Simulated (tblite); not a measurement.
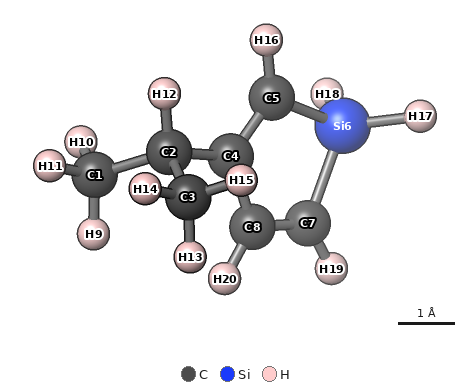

The starting structure (ball-and-stick view, seen at a tilt; atoms are numbered from 1 in the order of the input).

Geometry relaxation, with input and output: C$_{7}$H$_{12}$Si (part 1 of 2)

C$_{7}$H$_{12}$Si, SMILES CC(C)C1=C[SiH2]C=C1, computed with GFN2-xTB geometry optimisation, gas phase (tblite 0.8.0).

It belongs to a series of runs on one base structure; here: H on C replaced by iPr.

## The input
```
{"job": {"kind": "relax", "xc": "GFN2-xTB", "basis": "xTB"}, "charge": 0, "multiplicity": 1}
C     -1.756100     0.994700    -1.026600
C     -1.168000     0.521900     0.287500
C     -1.984400    -0.627000     0.893600
C      0.290600     0.145400     0.141400
C      1.306700     0.750700     0.798700
Si     2.964500    -0.000900     0.350400
C      2.041500    -1.182500    -0.764600
C      0.721800    -0.951200    -0.720500
H     -1.801800     0.192100    -1.769200
H     -1.182600     1.820200    -1.443400
H     -2.789700     1.359600    -0.874300
H     -1.232800     1.355500     1.002900
H     -2.049200    -1.483800     0.226000
H     -3.015900    -0.292300     1.078300
H     -1.574700    -0.954000     1.844700
H      1.233500     1.579500     1.493800
H      3.605300    -0.679900     1.509600
H      3.831500     0.930300    -0.407300
H      2.550200    -1.937100    -1.332400
H      0.004600    -1.530600    -1.291800
```

The first line tells a small driver script what to run in tblite; the rest is the geometry in Å.

Hardware: 1 CPU thread, shared host.

Run as:
```bash
OMP_NUM_THREADS=1 python <driver script> task.json out
```

## The program's output
```
step      E/eV     max force
  0    -619.70539    0.853
  1    -619.73786    0.468
  2    -619.75247    0.430
  3    -619.77268    0.435
  4    -619.78637    0.284
  5    -619.79859    0.234
  6    -619.80483    0.138
  7    -619.80818    0.141
  8    -619.81025    0.142
  9    -619.81168    0.113
 10    -619.81273    0.076
 11    -619.81360    0.065
 12    -619.81434    0.076
 13    -619.81496    0.063
 14    -619.81546    0.054
 15    -619.81594    0.059
 16    -619.81643    0.059
 17    -619.81691    0.060
 18    -619.81738    0.051
 19    -619.81783    0.055
 20    -619.81825    0.068
 21    -619.81861    0.061
 22    -619.81891    0.042
 23    -619.81920    0.040
 24    -619.81946    0.040
 25    -619.81965    0.027
 26    -619.81978    0.028
 27    -619.81987    0.023
 28    -619.81995    0.020
 29    -619.82001    0.015
 30    -619.82005    0.010
 31    -619.82007    0.012
 32    -619.82010    0.013
 33    -619.82012    0.010
 34    -619.82013    0.011
 35    -619.82014    0.009
```

## Trajectory as extended XYZ (Å, eV, eV/Å), 24 of the 36 frames kept, from step=0 to step=35
```
20
Properties=species:S:1:pos:R:3:forces:R:3 step=0 energy=-619.70539
C    -1.7561    0.9947   -1.0266   -0.7300   0.1160  -0.4260
C    -1.1680    0.5219    0.2875    0.2690  -0.0950   0.5170
C    -1.9844   -0.6270    0.8936   -0.5030   0.0580  -0.1060
C     0.2906    0.1454    0.1414    0.2350   0.4420   0.5670
C     1.3067    0.7507    0.7987   -0.1710   0.1240   0.0050
Si    2.9645   -0.0009    0.3504    0.2610   0.1200   0.2640
C     2.0415   -1.1825   -0.7646    0.0340  -0.0470   0.0100
C     0.7218   -0.9512   -0.7205    0.2800  -0.2810  -0.2880
H    -1.8018    0.1921   -1.7692    0.0880   0.1160   0.1590
H    -1.1826    1.8202   -1.4434    0.0840  -0.0540   0.0210
H    -2.7897    1.3596   -0.8743    0.4460  -0.2000  -0.0310
H    -1.2328    1.3555    1.0029    0.1410  -0.0240  -0.0800
H    -2.0492   -1.4838    0.2260    0.1520   0.0150  -0.0310
H    -3.0159   -0.2923    1.0783    0.2940  -0.0270  -0.0630
H    -1.5747   -0.9540    1.8447    0.1450   0.0160  -0.0180
H     1.2335    1.5795    1.4938   -0.4850  -0.1600  -0.2030
H     3.6053   -0.6799    1.5096   -0.0800   0.2310  -0.3610
H     3.8315    0.9303   -0.4073   -0.0930  -0.2140   0.2270
H     2.5502   -1.9371   -1.3324   -0.3560  -0.2600  -0.2660
H     0.0046   -1.5306   -1.2918   -0.0110   0.1230   0.1010
20
Properties=species:S:1:pos:R:3:forces:R:3 step=2 energy=-619.75247
C    -1.7694    0.9971   -1.0345    0.2540  -0.0630   0.1500
C    -1.1632    0.5198    0.2981   -0.0650   0.0130  -0.0920
C    -1.9940   -0.6267    0.8921    0.1320  -0.0300   0.0040
C     0.2946    0.1519    0.1532    0.1250  -0.1180   0.0250
C     1.3075    0.7562    0.8009    0.0430  -0.0330  -0.0650
Si    2.9697    0.0029    0.3577   -0.0900   0.0410   0.0090
C     2.0458   -1.1847   -0.7643    0.0750  -0.0190   0.0290
C     0.7285   -0.9545   -0.7252    0.0900   0.1420   0.1070
H    -1.7993    0.1943   -1.7655    0.0330  -0.0440  -0.0070
H    -1.1807    1.8177   -1.4427    0.0170  -0.0540   0.0040
H    -2.7807    1.3547   -0.8746   -0.1110  -0.0030   0.0320
H    -1.2282    1.3562    1.0017    0.0880   0.0640   0.0360
H    -2.0442   -1.4833    0.2245    0.0970   0.0080  -0.0500
H    -3.0102   -0.2917    1.0767   -0.0770   0.0680  -0.0100
H    -1.5711   -0.9531    1.8423    0.0350   0.0130  -0.0790
H     1.2161    1.5759    1.4883   -0.4140   0.1090   0.0370
H     3.6036   -0.6725    1.4985    0.0470   0.1000  -0.1160
H     3.8291    0.9235   -0.3996    0.0190  -0.0890   0.1340
H     2.5375   -1.9458   -1.3414   -0.2840  -0.1870  -0.1990
H     0.0034   -1.5270   -1.2891   -0.0160   0.0820   0.0520
20
Properties=species:S:1:pos:R:3:forces:R:3 step=3 energy=-619.77268
C    -1.7688    0.9966   -1.0344    0.3350  -0.1180   0.2510
C    -1.1627    0.5188    0.3014    0.0490   0.0480  -0.1610
C    -1.9954   -0.6279    0.8915    0.2140   0.0370  -0.0380
C     0.3002    0.1510    0.1609   -0.0770  -0.2240  -0.1970
C     1.3111    0.7597    0.8011   -0.0330   0.0420   0.0370
Si    2.9701    0.0069    0.3630   -0.2000  -0.0400  -0.1780
C     2.0522   -1.1870   -0.7632   -0.0080  -0.0570  -0.0310
C     0.7355   -0.9512   -0.7242   -0.0470   0.1000   0.1310
H    -1.7966    0.1942   -1.7634    0.0260  -0.0890  -0.0400
H    -1.1790    1.8140   -1.4420    0.0380   0.0030  -0.0130
H    -2.7788    1.3515   -0.8737   -0.1600   0.0260   0.0360
H    -1.2222    1.3590    1.0022    0.0490   0.0300   0.0340
H    -2.0375   -1.4827    0.2218    0.0560   0.0060  -0.0500
H    -3.0093   -0.2889    1.0753   -0.1030   0.0360  -0.0060
H    -1.5676   -0.9520    1.8377    0.0260  -0.0240   0.0030
H     1.1904    1.5769    1.4857   -0.2940   0.1420   0.0780
H     3.6039   -0.6641    1.4869    0.1520  -0.0270   0.1130
H     3.8281    0.9159   -0.3900    0.1190   0.0400   0.0300
H     2.5193   -1.9579   -1.3542   -0.2260  -0.0590  -0.0880
H     0.0019   -1.5221   -1.2856    0.0840   0.1280   0.0900
20
Properties=species:S:1:pos:R:3:forces:R:3 step=5 energy=-619.79859
C    -1.7589    0.9917   -1.0262    0.0220  -0.0140  -0.0170
C    -1.1562    0.5193    0.3024    0.0900   0.0150  -0.0110
C    -1.9904   -0.6264    0.8885    0.0770   0.0510  -0.0150
C     0.3050    0.1433    0.1645   -0.0650   0.0550  -0.0940
C     1.3094    0.7681    0.8043   -0.2300   0.0120   0.0380
Si    2.9621    0.0098    0.3619   -0.0730  -0.0920  -0.1120
C     2.0583   -1.1943   -0.7648   -0.1810  -0.0380  -0.0690
C     0.7432   -0.9450   -0.7182   -0.0880  -0.0660   0.0410
H    -1.7907    0.1903   -1.7609    0.0430  -0.0470   0.0380
H    -1.1741    1.8092   -1.4415    0.0370   0.0140   0.0070
H    -2.7786    1.3462   -0.8709    0.0750  -0.0390   0.0240
H    -1.2106    1.3630    1.0036    0.0370  -0.0450  -0.0060
H    -2.0251   -1.4810    0.2156    0.0140   0.0540  -0.0150
H    -3.0095   -0.2845    1.0722    0.0690  -0.0520  -0.0400
H    -1.5609   -0.9520    1.8322    0.0070  -0.0360   0.0480
H     1.1391    1.5839    1.4845   -0.0880   0.0710   0.0370
H     3.6128   -0.6540    1.4773    0.1380  -0.0700   0.1750
H     3.8338    0.9082   -0.3754    0.1590   0.1330  -0.0670
H     2.4816   -1.9771   -1.3761   -0.0820   0.0470   0.0200
H     0.0044   -1.5081   -1.2760    0.0400   0.0470   0.0180
20
Properties=species:S:1:pos:R:3:forces:R:3 step=6 energy=-619.80483
C    -1.7552    0.9900   -1.0241   -0.0600   0.0240  -0.0980
C    -1.1525    0.5198    0.3022    0.0160   0.0030   0.0280
C    -1.9870   -0.6249    0.8875    0.0200   0.0130   0.0100
C     0.3046    0.1420    0.1630   -0.0360   0.1310  -0.0100
C     1.3041    0.7708    0.8062   -0.1360  -0.0150   0.0200
Si    2.9581    0.0085    0.3590    0.0250  -0.0450  -0.0050
C     2.0561   -1.1972   -0.7668   -0.1330  -0.0020  -0.0340
C     0.7432   -0.9445   -0.7154   -0.1100  -0.0680   0.0060
H    -1.7881    0.1881   -1.7594    0.0490  -0.0300   0.0550
H    -1.1719    1.8081   -1.4412    0.0310   0.0070   0.0090
H    -2.7771    1.3440   -0.8696    0.1230  -0.0510   0.0190
H    -1.2066    1.3632    1.0040    0.0380  -0.0440  -0.0100
H    -2.0214   -1.4793    0.2135    0.0140   0.0610  -0.0070
H    -3.0082   -0.2845    1.0705    0.1120  -0.0590  -0.0440
H    -1.5589   -0.9527    1.8317    0.0020  -0.0250   0.0340
H     1.1230    1.5875    1.4850   -0.0390   0.0270   0.0050
H     3.6183   -0.6529    1.4786    0.0690  -0.0240   0.0830
H     3.8390    0.9091   -0.3730    0.0970   0.0850  -0.0390
H     2.4693   -1.9812   -1.3816   -0.0370   0.0350   0.0180
H     0.0060   -1.5033   -1.2730   -0.0460  -0.0220  -0.0400
20
Properties=species:S:1:pos:R:3:forces:R:3 step=8 energy=-619.81025
C    -1.7528    0.9894   -1.0257    0.0060   0.0070  -0.0320
C    -1.1506    0.5208    0.3018   -0.0470   0.0160   0.0050
C    -1.9822   -0.6238    0.8874    0.0170  -0.0270   0.0150
C     0.3017    0.1455    0.1602   -0.0060   0.0410   0.0190
C     1.2967    0.7722    0.8089    0.0660  -0.0130   0.0100
Si    2.9563    0.0061    0.3569    0.0500   0.0350   0.0600
C     2.0485   -1.1986   -0.7691   -0.0160   0.0330   0.0240
C     0.7374   -0.9460   -0.7125   -0.1050  -0.0010  -0.0230
H    -1.7837    0.1844   -1.7562    0.0450  -0.0330   0.0200
H    -1.1688    1.8078   -1.4407    0.0240   0.0020  -0.0070
H    -2.7718    1.3405   -0.8676    0.0270  -0.0120   0.0030
H    -1.2020    1.3617    1.0041    0.0120   0.0080   0.0110
H    -2.0178   -1.4753    0.2114    0.0310   0.0190  -0.0200
H    -3.0027   -0.2869    1.0673    0.0420  -0.0220  -0.0170
H    -1.5575   -0.9545    1.8328    0.0110  -0.0110   0.0100
H     1.1097    1.5914    1.4856   -0.0010  -0.0200  -0.0280
H     3.6254   -0.6529    1.4831   -0.0070   0.0310  -0.0320
H     3.8468    0.9133   -0.3725   -0.0100  -0.0150   0.0290
H     2.4588   -1.9827   -1.3848   -0.0230   0.0190   0.0130
H     0.0036   -1.5016   -1.2734   -0.1150  -0.0590  -0.0580
20
Properties=species:S:1:pos:R:3:forces:R:3 step=9 energy=-619.81168
C    -1.7520    0.9894   -1.0271    0.0420  -0.0090   0.0160
C    -1.1513    0.5215    0.3018   -0.0150   0.0210   0.0010
C    -1.9802   -0.6241    0.8878    0.0260  -0.0220   0.0040
C     0.3006    0.1478    0.1597   -0.0030  -0.0240   0.0050
C     1.2958    0.7720    0.8098    0.0850  -0.0060   0.0010
Si    2.9571    0.0061    0.3576    0.0110   0.0370   0.0350
C     2.0452   -1.1981   -0.7693   -0.0470   0.0450   0.0360
C     0.7328   -0.9467   -0.7122   -0.0190   0.0170  -0.0260
H    -1.7813    0.1824   -1.7547    0.0400  -0.0310   0.0020
H    -1.1673    1.8079   -1.4408    0.0200  -0.0020  -0.0140
H    -2.7694    1.3392   -0.8669   -0.0220   0.0070  -0.0100
H    -1.2005    1.3613    1.0044   -0.0090   0.0310   0.0190
H    -2.0162   -1.4735    0.2104    0.0380  -0.0080  -0.0270
H    -2.9999   -0.2884    1.0659   -0.0060  -0.0060   0.0000
H    -1.5569   -0.9554    1.8336    0.0180  -0.0080   0.0020
H     1.1064    1.5922    1.4852    0.0130  -0.0250  -0.0290
H     3.6274   -0.6524    1.4841   -0.0140   0.0340  -0.0420
H     3.8491    0.9145   -0.3721   -0.0310  -0.0360   0.0420
H     2.4555   -1.9823   -1.3851   -0.0240   0.0210   0.0170
H    -0.0001   -1.5028   -1.2752   -0.1010  -0.0390  -0.0330
20
Properties=species:S:1:pos:R:3:forces:R:3 step=11 energy=-619.81360
C    -1.7494    0.9890   -1.0281    0.0310  -0.0140   0.0410
C    -1.1517    0.5235    0.3026    0.0420   0.0140   0.0210
C    -1.9767   -0.6252    0.8882    0.0120   0.0050  -0.0130
C     0.2998    0.1498    0.1598    0.0040  -0.0530  -0.0020
C     1.2973    0.7714    0.8106   -0.0070  -0.0060  -0.0240
Si    2.9579    0.0076    0.3598   -0.0560  -0.0090  -0.0310
C     2.0391   -1.1956   -0.7680   -0.0470   0.0150   0.0100
C     0.7253   -0.9470   -0.7136    0.0290   0.0190  -0.0210
H    -1.7758    0.1784   -1.7524    0.0310  -0.0050   0.0020
H    -1.1641    1.8076   -1.4416    0.0080  -0.0160  -0.0130
H    -2.7670    1.3377   -0.8669   -0.0250   0.0090  -0.0350
H    -1.1990    1.3626    1.0058   -0.0310   0.0380   0.0170
H    -2.0115   -1.4717    0.2074    0.0440  -0.0220  -0.0170
H    -2.9965   -0.2907    1.0640   -0.0320  -0.0060   0.0130
H    -1.5549   -0.9570    1.8346    0.0220  -0.0050  -0.0140
H     1.1021    1.5920    1.4832    0.0340  -0.0120  -0.0090
H     3.6297   -0.6499    1.4832   -0.0010   0.0120  -0.0140
H     3.8506    0.9142   -0.3690   -0.0220  -0.0240   0.0270
H     2.4491   -1.9805   -1.3845   -0.0190   0.0320   0.0290
H    -0.0094   -1.5054   -1.2783   -0.0180   0.0280   0.0320
20
Properties=species:S:1:pos:R:3:forces:R:3 step=12 energy=-619.81434
C    -1.7478    0.9885   -1.0276    0.0060  -0.0060   0.0230
C    -1.1508    0.5246    0.3036    0.0290   0.0060   0.0270
C    -1.9752   -0.6257    0.8880   -0.0020   0.0120  -0.0130
C     0.2998    0.1494    0.1602   -0.0040  -0.0220   0.0050
C     1.2980    0.7710    0.8104   -0.0510  -0.0050  -0.0260
Si    2.9571    0.0082    0.3602   -0.0550  -0.0330  -0.0410
C     2.0360   -1.1943   -0.7672   -0.0100  -0.0100  -0.0120
C     0.7227   -0.9466   -0.7149   -0.0050   0.0130  -0.0090
H    -1.7728    0.1768   -1.7515    0.0270   0.0100   0.0140
H    -1.1627    1.8071   -1.4422    0.0030  -0.0220  -0.0070
H    -2.7666    1.3373   -0.8678    0.0030  -0.0020  -0.0390
H    -1.1991    1.3642    1.0068   -0.0270   0.0240   0.0090
H    -2.0084   -1.4717    0.2058    0.0420  -0.0090  -0.0040
H    -2.9959   -0.2917    1.0636   -0.0140  -0.0160   0.0100
H    -1.5534   -0.9577    1.8345    0.0180  -0.0040  -0.0210
H     1.1011    1.5914    1.4820    0.0380  -0.0010   0.0020
H     3.6303   -0.6484    1.4821    0.0030   0.0000  -0.0010
H     3.8504    0.9132   -0.3668   -0.0090  -0.0080   0.0100
H     2.4459   -1.9791   -1.3836   -0.0080   0.0240   0.0230
H    -0.0137   -1.5058   -1.2787    0.0150   0.0490   0.0480
20
Properties=species:S:1:pos:R:3:forces:R:3 step=14 energy=-619.81546
C    -1.7451    0.9877   -1.0260   -0.0150   0.0070  -0.0140
C    -1.1493    0.5265    0.3063   -0.0410   0.0040   0.0120
C    -1.9732   -0.6258    0.8873   -0.0130   0.0020   0.0020
C     0.2988    0.1481    0.1609   -0.0360   0.0380   0.0140
C     1.2969    0.7704    0.8090   -0.0280   0.0110   0.0010
Si    2.9534    0.0073    0.3590   -0.0030  -0.0290  -0.0110
C     2.0312   -1.1930   -0.7667   -0.0010  -0.0170  -0.0230
C     0.7185   -0.9451   -0.7168   -0.0020   0.0080   0.0280
H    -1.7668    0.1748   -1.7491    0.0190   0.0090   0.0220
H    -1.1603    1.8051   -1.4434    0.0060  -0.0130   0.0040
H    -2.7655    1.3363   -0.8712    0.0270  -0.0130  -0.0320
H    -1.2006    1.3676    1.0087   -0.0110  -0.0040   0.0000
H    -2.0017   -1.4716    0.2034    0.0280   0.0160   0.0110
H    -2.9954   -0.2943    1.0634    0.0130  -0.0300  -0.0010
H    -1.5504   -0.9589    1.8333    0.0090  -0.0020  -0.0190
H     1.1019    1.5906    1.4804    0.0280   0.0110   0.0150
H     3.6313   -0.6462    1.4803   -0.0070  -0.0070  -0.0020
H     3.8496    0.9114   -0.3634   -0.0020   0.0040  -0.0100
H     2.4412   -1.9762   -1.3814    0.0180  -0.0280  -0.0200
H    -0.0196   -1.5039   -1.2770    0.0070   0.0330   0.0230
20
Properties=species:S:1:pos:R:3:forces:R:3 step=15 energy=-619.81594
C    -1.7441    0.9874   -1.0254   -0.0090   0.0080  -0.0210
C    -1.1496    0.5275    0.3077   -0.0570   0.0080  -0.0030
C    -1.9724   -0.6258    0.8870   -0.0080  -0.0060   0.0090
C     0.2973    0.1483    0.1614   -0.0290   0.0480   0.0150
C     1.2955    0.7705    0.8083    0.0080   0.0170   0.0150
Si    2.9515    0.0060    0.3580    0.0190  -0.0090   0.0070
C     2.0289   -1.1929   -0.7672    0.0060  -0.0160  -0.0200
C     0.7166   -0.9442   -0.7168   -0.0040   0.0070   0.0370
H    -1.7637    0.1742   -1.7475    0.0150  -0.0050   0.0130
H    -1.1591    1.8038   -1.4439    0.0120  -0.0020   0.0070
H    -2.7645    1.3357   -0.8737    0.0120  -0.0080  -0.0250
H    -1.2017    1.3690    1.0096   -0.0080  -0.0090   0.0010
H    -1.9979   -1.4713    0.2026    0.0190   0.0160   0.0080
H    -2.9950   -0.2963    1.0634    0.0070  -0.0310  -0.0020
H    -1.5489   -0.9596    1.8322    0.0080  -0.0010  -0.0080
H     1.1032    1.5906    1.4802    0.0200   0.0160   0.0180
H     3.6316   -0.6455    1.4796   -0.0140  -0.0080  -0.0070
H     3.8493    0.9108   -0.3622   -0.0070   0.0020  -0.0130
H     2.4397   -1.9755   -1.3809    0.0190  -0.0430  -0.0350
H    -0.0220   -1.5021   -1.2756   -0.0090   0.0150   0.0040
20
Properties=species:S:1:pos:R:3:forces:R:3 step=17 energy=-619.81691
C    -1.7421    0.9873   -1.0253    0.0050   0.0030  -0.0180
C    -1.1530    0.5303    0.3104   -0.0150   0.0120  -0.0190
C    -1.9711   -0.6262    0.8869    0.0080  -0.0120   0.0100
C     0.2932    0.1514    0.1633    0.0230   0.0240   0.0080
C     1.2935    0.7714    0.8078    0.0490   0.0190   0.0290
Si    2.9485    0.0031    0.3562    0.0230   0.0240   0.0150
C     2.0242   -1.1933   -0.7691    0.0120  -0.0080  -0.0010
C     0.7124   -0.9419   -0.7149   -0.0030  -0.0010   0.0210
H    -1.7561    0.1721   -1.7437    0.0050  -0.0310  -0.0140
H    -1.1557    1.8014   -1.4445    0.0210   0.0210   0.0070
H    -2.7624    1.3341   -0.8804   -0.0330   0.0100  -0.0170
H    -1.2047    1.3717    1.0117   -0.0190  -0.0030   0.0080
H    -1.9889   -1.4698    0.2012   -0.0010  -0.0020  -0.0100
H    -2.9944   -0.3023    1.0633   -0.0240  -0.0280   0.0030
H    -1.5450   -0.9610    1.8298    0.0080   0.0010   0.0200
H     1.1073    1.5917    1.4809    0.0060   0.0230   0.0200
H     3.6314   -0.6447    1.4778   -0.0180  -0.0170  -0.0030
H     3.8480    0.9095   -0.3604   -0.0120  -0.0020  -0.0170
H     2.4374   -1.9764   -1.3816   -0.0130  -0.0300  -0.0300
H    -0.0277   -1.4976   -1.2725   -0.0240  -0.0050  -0.0130
```

Time and hardware: the GFN2-xTB geometry optimisation behind this (20 atoms in its input) took 0.47 s of wall time on one thread of Arm Neoverse N1, with a peak memory of 0.18 GiB. The machine was shared with other jobs.
